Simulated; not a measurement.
# GdB (rocksalt): the equilibrium volume, part 4 of 4

At what volume is GdB (rocksalt) free of pressure? The start comes from a prototype table, not from a measured structure.

DFT PBE+U (U_eff = 6 eV on Gd 4f), scalar-relativistic, plane waves, PAW. The steps go on from the part before.

### 6 Stepping to 19.903 Å³/atom

Input file input.yaml:

```yaml
crystal:
  lattice:
    - [0.0, 2.7100395359, 2.7100395359]
    - [2.7100395359, 0.0, 2.7100395359]
    - [2.7100395359, 2.7100395359, 0.0]
  atoms:
    - { symbol: Gd, position: [0.5, 0.5, 0.5], spin: 7.86 }
    - { symbol: B, position: [0.0, 0.0, 0.0] }
basis:
  ecutwfc: 420
  ecutrho_ratio: 4
kpoints:
  mp_grid: { grid: [10, 10, 10] }
hamiltonian:
  xc: pbe
  hubbard:
    sites:
      - { species: Gd, l: f, u_eff: 6.0, starting_ns: start.occupation_matrices }
    ns_hold: { iters: 6 }
scf:
  occupations: { method: gaussian, width: 0.05 }
  lower_state_search: "off"
output:
  forces: true
  stress: true
  eigenvalues: true
  populations: true
  hubbard: { sites: [{ species: Gd, l: f }] }
magnetization:
  spin_polarized: true
```

The open shells start from the occupation matrices of the run at the neighbouring geometry (file start.occupation_matrices).

Command:

```sh
$ dft run input.yaml --threads 2 --pin off --max-ram 2662MiB --backend cpu --events-out ev --progress --plain --runs-dir out
```

What it wrote:

```text
Warning: RAYON_NUM_THREADS=2 ignored (pool sized by the plan → 2); use --threads N
Gd: projections on atomic orbitals take those of the free atom [Kr 4d10] 4f7 5s2 5p6 5d1 6s2, of charge +0.00 (hamiltonian.pseudopotentials.projection_atoms); the dataset's partial waves leave at most 2.5e-4 of an orbital's norm unspanned inside its sphere
B: projections on atomic orbitals take those of the free atom [He] 2s2 2p1, of charge +0.00 (hamiltonian.pseudopotentials.projection_atoms); the dataset's partial waves leave at most 3.0e-9 of an orbital's norm unspanned inside its sphere
hamiltonian.hubbard.sites[].starting_ns: atoms 0 take their starting occupation matrices from start.occupation_matrices, whose run converged (SHA-256 )
Engine: dft, aarch64-unknown-linux-gnu
Pseudopotentials: kind: paw
Pseudopotential: Gd, paw, valence charge 18, recommended cutoff 420 eV (normal), Gd.paw
Pseudopotential: B, paw, valence charge 3, recommended cutoff 420 eV (normal), B.paw
Functional definition: PBE
  parameter kappa = 0.804
  parameter beta = 0.06672455060314922
  exchange = pbe_x(kappa = kappa, mu = beta*pi^2/3)
  correlation = pbe_c(beta = beta)
Crystal: 2 atoms, lattice volume = 39.807 Å³
Basis set: ecut = 420 eV, 749 PW (Γ), exchange–correlation on 54×54×54 points (8 copies of the dense FFT grid, shifted against one another)
Bands: 19, of which v1, the nominal top of the filled ones, is band 11 counted from 1 (10 counted from 0)
Symmetry: 48 space group operations
Space group: Fm-3m (ITA 225), of the structure as read, at distance tolerance 3.4e-5 Å
Magnetic group: BNS 225.116 (UNI 1618), of the structure as read, at distance tolerance 3.4e-5 Å
k-points: 47 of 1000
Non-local potential: Gd, projectors of the file, l = 0: 3, l = 1: 2, l = 2: 2, l = 3: 3
Non-local potential: B, projectors of the file, l = 0: 2, l = 1: 2, l = 2: 1
PAW form: soft (Blöchl's): semilocal exchange-correlation on the pseudo side does not see the compensation charge
PAW one-centre angular grid: Gd, 590 points (default); XC on 64 Gauss nodes
PAW one-centre angular grid: B, 110 points (default); XC on 64 Gauss nodes
Initial density: superposition of atomic densities (chi_scale 0.1, normalization cell, long waves kept (reshape's long-wave potential 0.00 eV rms))
Starting moments: Σ|m| = 7.86 μB on 1 of 2 sites
Initial wavefunctions: pseudopotential atomic-orbital guess
Functional: x = pbe(κ = 0.804, μ = 0.2195149727645171), c = pbe(β = 0.06672455060314922)
SCF iter   1: F=—  HF=-9484.992472 eV  |F-HF|=—  |Δ(HF+E_count)|=         —  Δρ=2.48e-1 (↑1.89e-1 ↓2.48e-1)  dr2=2.13e0  dr2_m=1.72e1  M=8.286 μB ∫|m|=8.286 μB  β_m=1.00  ethr=3.10e-3  ⟨swp⟩=5.9  Hψ=7589  notcnv=0
preconditioner: auto → Kerker (q_TF=auto, 2.452 Å⁻¹)  [metal: Δε(μ)=0.012 eV  Ē_g=13.469 eV  σ=0.050 eV  W_gap=0.14  n_scr=14 (ndim 8)  ℏωp=25.7 eV  f_vac=0.000  D(μ)=3.98/eV (n_scr^D=58)]
spin=Collinear: Kerker preconditioning applied to the charge; magnetization (m = ρ↑ − ρ↓) channel mixes plain (no charge-response kernel on spin).
SCF iter   2: F=—  HF=-9481.840890 eV  |F-HF|=—  |Δ(HF+E_count)|=    3.15e0  Δρ=3.82e-2 (↑1.63e-2 ↓3.82e-2)  dr2=8.55e-1  dr2_m=1.43e-1  M=8.220 μB ∫|m|=8.220 μB  β_m=1.00  ethr=3.10e-3  ⟨swp⟩=2.5  Hψ=4466  notcnv=0  defer=111
SCF iter   3: F=—  HF=-9484.185399 eV  |F-HF|=—  |Δ(HF+E_count)|=    2.34e0  Δρ=5.68e-3 (↑5.22e-3 ↓5.68e-3)  dr2=3.33e-2  dr2_m=1.51e-3  M=8.220 μB ∫|m|=8.220 μB  β_m=1.00  ethr=3.10e-3  ⟨swp⟩=2.7  Hψ=3799  notcnv=0  defer=112
SCF iter   4: F=—  HF=-9485.767946 eV  |F-HF|=—  |Δ(HF+E_count)|=    1.58e0  Δρ=3.64e-3 (↑3.54e-3 ↓3.64e-3)  dr2=9.43e-3  dr2_m=1.73e-3  M=8.205 μB ∫|m|=8.205 μB  β_m=0.30  ethr=1.59e-4  ⟨swp⟩=2.8  Hψ=4393  notcnv=0  defer=114
SCF iter   5: F=—  HF=-9486.566334 eV  |F-HF|=—  |Δ(HF+E_count)|=   7.98e-1  Δρ=3.55e-3 (↑3.55e-3 ↓3.01e-3)  dr2=1.85e-3  dr2_m=3.30e-3  M=8.180 μB ∫|m|=8.180 μB  β_m=0.30  ethr=4.49e-5  ⟨swp⟩=3.2  Hψ=4114  notcnv=0  defer=114
Mixer restart at iter 5: flushing history
spin-set hold released at iteration 5 (site moments contracting): the magnetisation degrees of freedom join the quasi-Newton model from the next iteration; the mixer history was flushed
SCF iter   6: F=—  HF=-9486.915701 eV  |F-HF|=—  |Δ(HF+E_count)|=   3.49e-1  Δρ=3.51e-3 (↑2.12e-3 ↓3.51e-3)  dr2=2.87e-3  dr2_m=2.00e-3  M=8.170 μB ∫|m|=8.170 μB  β_m=0.65  ethr=8.81e-6  ⟨swp⟩=2.4  Hψ=3482  notcnv=0  defer=114
SCF iter   7: F=—  HF=-9487.277370 eV  |F-HF|=—  |Δ(HF+E_count)|=   3.62e-1  Δρ=3.95e-3 (↑3.95e-3 ↓1.05e-3)  dr2=3.68e-3  dr2_m=2.03e-3  M=8.106 μB ∫|m|=8.106 μB  β_m=0.65  ethr=8.81e-6  ⟨swp⟩=3.2  Hψ=4440  notcnv=0  defer=116
Mixer restart at iter 7: flushing history
SCF iter   8: F=—  HF=-9487.271704 eV  |F-HF|=—  |Δ(HF+E_count)|=         —  Δρ=9.12e-4 (↑7.69e-4 ↓9.12e-4)  dr2=4.35e-5  dr2_m=2.48e-4  M=8.100 μB ∫|m|=8.100 μB  β_m=0.65  ethr=8.81e-6  ⟨swp⟩=2.6  Hψ=3775  notcnv=0  defer=114
SCF iter   9: F=—  HF=-9487.272078 eV  |F-HF|=—  |Δ(HF+E_count)|=   3.74e-4  Δρ=5.48e-4 (↑5.48e-4 ↓5.22e-4)  dr2=2.50e-5  dr2_m=9.94e-5  M=8.083 μB ∫|m|=8.083 μB  β_m=0.82  ethr=2.07e-7  ⟨swp⟩=2.0  Hψ=3222  notcnv=0  defer=114
SCF iter  10: F=—  HF=-9487.272378 eV  |F-HF|=—  |Δ(HF+E_count)|=   3.00e-4  Δρ=2.78e-4 (↑2.78e-4 ↓2.52e-4)  dr2=1.04e-5  dr2_m=2.34e-5  M=8.059 μB ∫|m|=8.059 μB  β_m=0.90  ethr=1.19e-7  ⟨swp⟩=2.4  Hψ=2707  notcnv=0  defer=114
SCF iter  11: F=—  HF=-9487.272457 eV  |F-HF|=—  |Δ(HF+E_count)|=   7.85e-5  Δρ=1.19e-4 (↑1.19e-4 ↓1.17e-4)  dr2=4.66e-6  dr2_m=4.37e-6  M=8.046 μB ∫|m|=8.046 μB  β_m=0.95  ethr=4.93e-8  ⟨swp⟩=2.3  Hψ=3099  notcnv=0  defer=114
SCF iter  12: F=—  HF=-9487.272468 eV  |F-HF|=—  |Δ(HF+E_count)|=   1.14e-5  Δρ=2.96e-5 (↑2.96e-5 ↓2.31e-5)  dr2=2.66e-7  dr2_m=2.10e-7  M=8.041 μB ∫|m|=8.041 μB  β_m=0.98  ethr=2.22e-8  ⟨swp⟩=2.3  Hψ=2677  notcnv=0  defer=114
iter 13 met the thresholds in force, and the SCF goes on: an eigenvalue changes by 0.72 meV, over its tolerance of 0.50 meV (output.eigenvalues, Limitations)
SCF iter  13: F=-9487.272469 eV  HF=-9487.272469 eV  |F-HF|=9.12e-9  |Δ(HF+E_count)|=   6.34e-7  Δρ=4.43e-6 (↑4.43e-6 ↓3.69e-6)  dr2=1.42e-8  dr2_m=1.36e-9  M=8.040 μB ∫|m|=8.040 μB  β_m=0.99  ethr=4.76e-10  ⟨swp⟩=10.0  Hψ=9038  notcnv=0
SCF iter  14: F=-9487.272469 eV  HF=-9487.272469 eV  |F-HF|=1.32e-9  |Δ(HF+E_count)|=   2.53e-9  Δρ=1.36e-6 (↑1.36e-6 ↓1.21e-6)  dr2=8.83e-10  dr2_m=3.75e-10  M=8.040 μB ∫|m|=8.040 μB  ethr=6.78e-11  ⟨swp⟩=2.3  Hψ=5686  notcnv=0
SCF 1 converged in 14 iterations: F = -9487.272469 eV  dr2 = 8.83e-10
SCF converged after 14 iterations
an eigenvalue changed by more than its tolerance at an iteration that met the thresholds in force, so the SCF went on 1 time: the last check found none over its tolerance
Magnetization: 8.0400 μB (14.5200 up, 6.4800 down)
Absolute magnetization: 8.0401 μB (∫|ρ↑−ρ↓|, with the PAW one-centre terms)
Spin contamination: 0.0049 ħ² per cell (⟨S²⟩ above its minimum at these occupations)
Per-site moments (μB) at R_I (Å): [(7.144788423479803, 1.11789130855875), (0.3740909797735462, 1.11789130855875)]
Free energy (F): -9487.272469 eV
Harris-Foulkes:  -9487.272469 eV  (|F-HF|=1.32e-9)
Internal energy: -9487.268694 eV  (E = F + TS)
E sigma→0 (E₀):  -9487.270581 eV
Entropy (-TS):   -0.003775 eV (-1.887 meV/atom)
Fermi energy:    10.998699 eV
--- Per-component energies (eV) ---
  E_band       = -41.432107
  E_kinetic    = 448.032470
  E_local      = -2143.416936  (includes V_loc(G=0)·N_el)
  E_nonlocal   = 297.075056
  E_hartree    = 885.651445
  E_xc         = -265.020746
  E_vxc        = -290.483904  (∫ρ·V_xc dr)
  E_hubbard    = 0.056989  (on-site DFT+U / exact-exchange correction)
  E_vhub       = -20.894955  (the Hubbard potential's part of the band-sum identity)
  E_paw        = -6525.223101  (= ΣΔE_a)
  E_vpaw       = -103.047009  (= ΣTr[D̂ρ^β])
  E_aug_tail   = -0.000002  (compensation charges beyond the density's cutoff)
  E_ewald      = -2184.423870
  E_smearing   = -0.003775  (= −TS)
  E_closure    = -0.000000  (closes the sum)
  Σ components = -9487.272469   (vs F -9487.272469, Δ=0.00e0)
--- Specified on-site occupations, and those of the state reported ---
  electrons in the specified blocks: 7.0030 specified, 7.0030 found
  site 0 (l=f) ↑: largest change of an orbital's occupation 0.0000; electrons 6.9920 specified, 6.9920 found; spectral distance 0.0000
  site 0 (l=f) ↓: largest change of an orbital's occupation 0.0000; electrons 0.0109 specified, 0.0110 found; spectral distance 0.0000
--- Forces (eV/Å), atoms counted from 1 ---
  atom   1  Gd     0.00000000    -0.00000000    -0.00000000
  atom   2  B     -0.00000000    -0.00000000     0.00000000
  max |Σ_I F_I| component: 6.24e-29 eV/Å
--- Stress (GPa, compression-positive) ---
        0.016062      -0.000000       0.000000
       -0.000000       0.016062       0.000000
        0.000000      -0.000000       0.016062
  P = ⅓ Tr σ = 0.0161 GPa (0.161 kbar)
--- Band table (eV; the first three rows and the last of 94) ---
  k-point 0 ↑: bands = ["-33.3186", "-10.5270", "-10.5270", "-10.5270", "3.2984", "3.9238", "3.9302", "3.9302", "3.9302", "4.0379", "4.0379", "4.0379", "12.9557", "12.9557", "12.9557", "13.3266", "13.3266", "13.3266", "14.3308"]
  k-point 1 ↑: bands = ["-33.3158", "-10.5725", "-10.5316", "-10.5316", "3.4687", "3.9294", "3.9375", "3.9375", "3.9435", "4.0306", "4.0306", "4.0382", "11.9963", "12.3069", "12.3069", "13.3188", "13.3188", "13.8716", "15.3733"]
  k-point 2 ↑: bands = ["-33.3086", "-10.6890", "-10.5434", "-10.5434", "3.7827", "3.9454", "3.9564", "3.9564", "4.0125", "4.0125", "4.0390", "4.1472", "10.7011", "11.3177", "11.3177", "13.8383", "13.8383", "14.2778", "16.9543"]
  k-point 46 ↓: bands = ["-30.0826", "-8.5106", "-8.4156", "-8.3173", "6.0539", "10.8513", "10.9284", "10.9703", "14.3939", "15.0449", "15.2791", "15.2942", "15.3329", "15.3578", "15.4330", "16.0332", "16.8877", "18.2745", "18.3519"]
Occupation matrices written to <dir>
--- Löwdin populations: 2 sites ---
  site symbol       q [e]    m [muB]
     0     Gd     17.4625     7.5603
     1      B      3.5162     0.4760
  spilling = 0.001016 (of n_electrons = 21.000000)
--- Occupation matrices: 1 shell (run DFT+U table (all-electron-ortho-atomic); ε = 8.46e-6) ---
  Gd0 f_4F: site group Oh (m-3m)
  Gd0 f_4F up     Tr n = 6.9920  λ = 0.998 0.998 0.998 0.999 0.999 0.999 1.000  [3× z3 0.33 (T1u 1.00) T1u(1.00) | 3× z(x2-y2) 0.33 (T2u 1.00) T2u(1.00) | xyz 1.00 (A2u 1.00) A2u(1.00)]
  Gd0 f_4F dn     Tr n = 0.0110  λ = 0.000 0.001 0.001 0.001 0.003 0.003 0.003  [xyz 1.00 (A2u 1.00) A2u(1.00) | 3× z(x2-y2) 0.33 (T2u 1.00) T2u(1.00) | 3× z3 0.33 (T1u 1.00) T1u(1.00)]
  specified occupation → Gd0 f_4F up: matrix, ‖Δ‖_F = 0.0000, Tr Δ = +0.0001, displaced = 0.0000, d_λ = 0.0000; orbital distance = 0.0000
  specified occupation → Gd0 f_4F dn: matrix, ‖Δ‖_F = 0.0000, Tr Δ = -0.0001, displaced = 0.0000, d_λ = 0.0000; orbital distance = 0.0000
  Tr n, λ and their labels are of the run-group-symmetrised matrices; stabiliser: 48 of 96 elements of G0×{1,Θ} (closed), max defect 4.1e-15 at τ = 1.8e-6
```

Run time: 4.3 s. Hardware: 2 threads of Arm Neoverse V2, shared host; peak memory 0.38 GiB.

This gives: volume 19.903 Å³/atom, pressure 0.02 GPa, a metal on this mesh, spin moments in the atoms' spheres Gd 7.14; B 0.37 μB.

### 7 The volume search in one table

| step | level | mesh | relaxed | volume (Å³/atom) | pressure (GPa) |
| --- | --- | --- | --- | --- | --- |
| 2 | PBE+U | 5×5×5 | nothing | 18.375 | 5.63 |
| 3 | PBE+U | 10×10×10 | nothing | 18.375 | 6.10 |
| 4 | PBE+U | 10×10×10 | nothing | 19.122 | 2.87 |
| 5 | PBE+U | 10×10×10 | nothing | 19.956 | -0.17 |
| 6 | PBE+U | 10×10×10 | nothing | 19.903 | 0.02 |

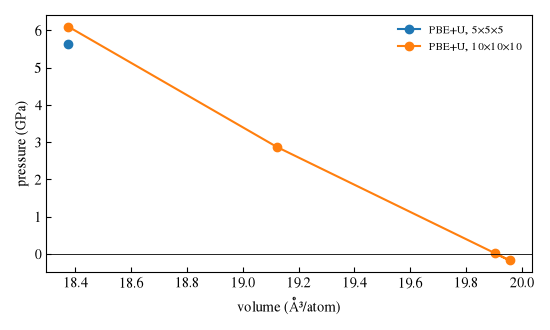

Pressure against volume, run by run.

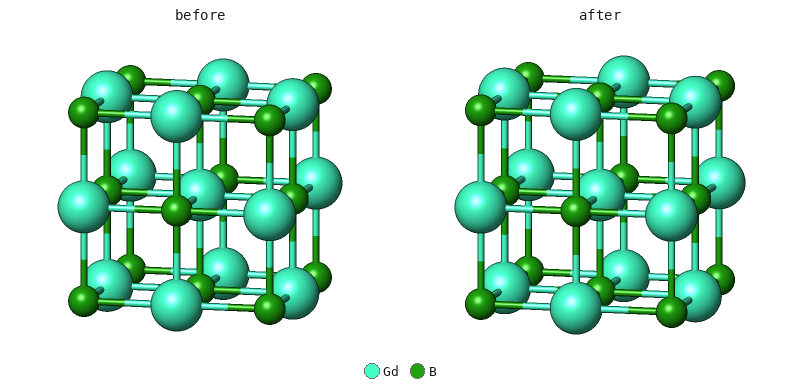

The structure before (left) and after (right), at one scale. Drawn in the start's conventional cell.

The cell before and after:

| cell as typed | before | after | change |
| --- | --- | --- | --- |
| a (Å) | 3.732 | 3.833 | +2.7 % |
| b (Å) | 3.732 | 3.833 | +2.7 % |
| c (Å) | 3.732 | 3.833 | +2.7 % |
| volume (Å³/atom) | 18.375 | 19.903 | +8.3 % |
| shortest distance (Å) | 2.639 | 2.710 | +2.7 % |
| space group | Fm-3m | Fm-3m | same |

### 8 What came out

The summary covers parts 1 to 4. Changes of volume or cell count from the first structure of part 1.

```
               quantity                                                                      value
                 volume                                                             19.903 Å³/atom
               pressure                                                                   0.02 GPa
      conventional cell  a = 5.420 Å, b = 5.420 Å, c = 5.420 Å, α = 90.00°, β = 90.00°, γ = 90.00°
        gap on the mesh                                                               none (metal)
spin moments in spheres                                                         Gd 7.14; B 0.37 μB
```

Over the 5 runs shown the cell moved from 18.38 to 19.90 Å³/atom, a change of +8.3 %, where the pressure is zero within 0.02 GPa. Open d and f shells can converge to several self-consistent states; these numbers belong to the ones reached here. Spin–orbit coupling is left out, though the cell holds Gd; it splits the 4f levels.
